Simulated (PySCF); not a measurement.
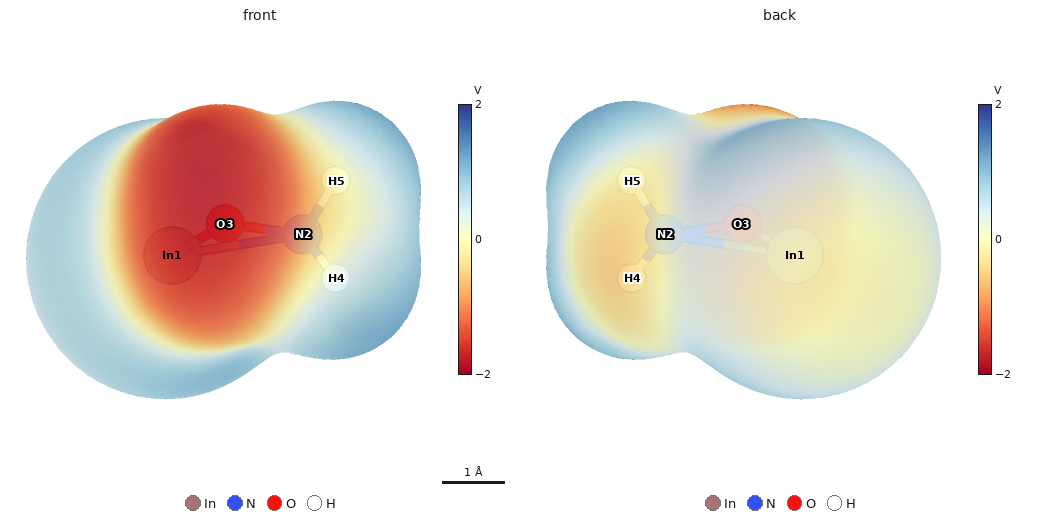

The picture shows: H2InNO (SMILES [NH2+]1[O+]=[In-2]1). The molecular electrostatic potential painted on the density surface at 0.001 e/bohr³, seen from the front and from behind; the colour scale runs from red (negative) to blue (positive).

Geometry: PBE0-D4/def2-SVP; core potentials replace the inner electrons of In.

Theory: Gaussian-basis quantum chemistry of an isolated molecule with PySCF, energy and nuclear gradient, functional PBE0 in PySCF.

```yaml
atoms:
  - { symbol: In, position_ang: [-1.0178, -1.2705, -1.5932] }
  - { symbol: N, position_ang: [0.5920, 0.5447, -1.1673] }
  - { symbol: O, position_ang: [0.6042, -0.6264, -0.3758] }
  - { symbol: H, position_ang: [1.5158, 0.6619, -1.5920] }
  - { symbol: H, position_ang: [0.4618, 1.3531, -0.5533] }
```

Q: Where is the surface potential most negative and most positive?

A: The most negative region (about −1.8 V) lies over O3, the most positive (about +1.1 V) over H4 and H5. O3 is a likely acceptor of a hydrogen bond.

Q: What dipole moment does the calculation give?

A: Its dipole moment is 1.51 D.

The PySCF run behind this (5 atoms in its input) took 20 s of wall time on 2 threads of Arm Neoverse V1. The host was shared with other jobs.
